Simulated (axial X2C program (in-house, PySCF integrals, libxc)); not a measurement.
**Relativistic diatomic calculation, with input and output: DbH⁺**

System: DbH⁺. The reference is closed-shell DbH; the roots are the vertical energies to take an electron from it, which leaves states of DbH⁺. The distance is the PBE0 minimum at charge 0.
Method: EOM-IP-CCSD, two-component X2C with atomic mean-field Coulomb and Gaunt terms, Db dyall-cv3z, H dyall-v3z (cores contracted) (axial X2C program (in-house, PySCF integrals, libxc)).

**Input file**
```
{"zs": [105, 1], "q": 1, "bas": ["dyall-cv3z", "dyall-v3z"], "r0": 1.81, "eom": "ip", "rq": 0, "thr": -2.0, "nmax": 95, "grid": [1, 0.96, 1.045, 0.92, 1.09, 1.15]}
```

The line is the task of a batch: nuclear charges, charge, bases, a first guess of the distance and further settings. This report covers the levels named above. The log is that of the reference distance 1.806 Å.

The run was one of a batch that the task file lists, launched with:
```bash
python <driver script> task.json out
```

**Log**
```
two-component X2C + atomic mean field  HF
basis functions 239  fitting functions 1049  grid points 5068
iter        total energy     max residual
   1     -39631.457775367     2.81e+00
   2     -39631.529401548     1.79e-02
   3     -39631.530646900     4.50e-02
   4     -39631.531135350     1.81e-02
   5     -39631.531283842     2.38e-03
   6     -39631.531346440     5.56e-03
   7     -39631.531360196     2.18e-03
   8     -39631.531369562     9.47e-04
   9     -39631.531374155     1.47e-03
  10     -39631.531377431     7.57e-04
  11     -39631.531378474     1.11e-04
  12     -39631.531378751     1.23e-04
  13     -39631.531378856     1.07e-04
  14     -39631.531378926     3.87e-05
  15     -39631.531378951     1.51e-05
  16     -39631.531378957     1.33e-05
  17     -39631.531378958     4.44e-06
  18     -39631.531378958     9.66e-07
converged
one-electron -53521.42166580  Coulomb 14527.27882816  exact exchange -618.91749829  xc functional 0.00000000  nuclear repulsion 30.76611691  atomic mean-field constant -49.23715994
correlated 14  virtual 276  natural virtual 92  E(MP2) -0.332816967  MP2 remainder -0.034444291
iter   CCSD correlation   residual
   1     -0.302125390   1.48e-01
   2     -0.313933375   8.20e-02
   3     -0.315976488   4.15e-02
   4     -0.316256470   2.03e-02
   5     -0.316639559   9.96e-03
   6     -0.316707699   5.81e-03
   7     -0.316736433   3.59e-03
   8     -0.316750400   2.44e-03
   9     -0.316743627   1.65e-03
  10     -0.316749735   9.84e-04
  11     -0.316761244   6.55e-04
  12     -0.316763079   3.94e-04
  13     -0.316764379   2.44e-04
  14     -0.316762136   1.45e-04
  15     -0.316761930   8.38e-05
  16     -0.316762322   4.47e-05
  17     -0.316762529   2.56e-05
  18     -0.316762714   1.72e-05
  19     -0.316762718   1.18e-05
(T) -0.014802054139991699  T1 0.0388  D1 0.0957  max T2 0.123
EOM-IP-CCSD roots
2*Omega      energy/Eh   energy/eV  one-particle weight
    1       0.29361359      7.9896      0.924
    1       0.37386862     10.1735      0.002
    1       0.39678900     10.7972      0.006
    1       0.40720186     11.0805      0.085
    3       0.27172980      7.3941      0.924
    3       0.37201522     10.1230      0.001
    3       0.38326942     10.4293      0.003
    5       0.38889143     10.5823      0.000
```

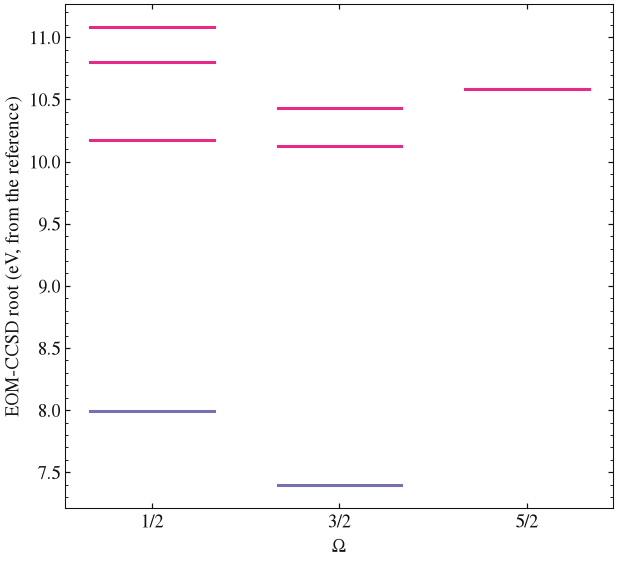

EOM-CCSD roots by Ω at 1.81 Å; roots whose one-particle weight is under 0.8 have the second colour. The lowest has Ω = 3/2 and lies at 7.394 eV, with one-particle weight 0.92. 6 of the 8 roots are less well described at this level.

**Key numbers**

- outcome: converged
- HF energy of the reference DbH: −39631.53138 hartree
- MP2 energy of the reference DbH: −39631.86420 hartree
- CCSD energy of the reference DbH (with the MP2 share of the virtual spinors left out of the coupled-cluster step): −39631.88259 hartree
- CCSD(T) energy of the reference DbH: −39631.89739 hartree
- T1 diagnostic (spinor form; for a closed shell √2 times the usual value): 0.039
- hardware: 1 thread of AMD EPYC (Zen 5), 128 GiB of memory available, shared host
- wall time: 8 s
- peak memory: 0.91 GiB
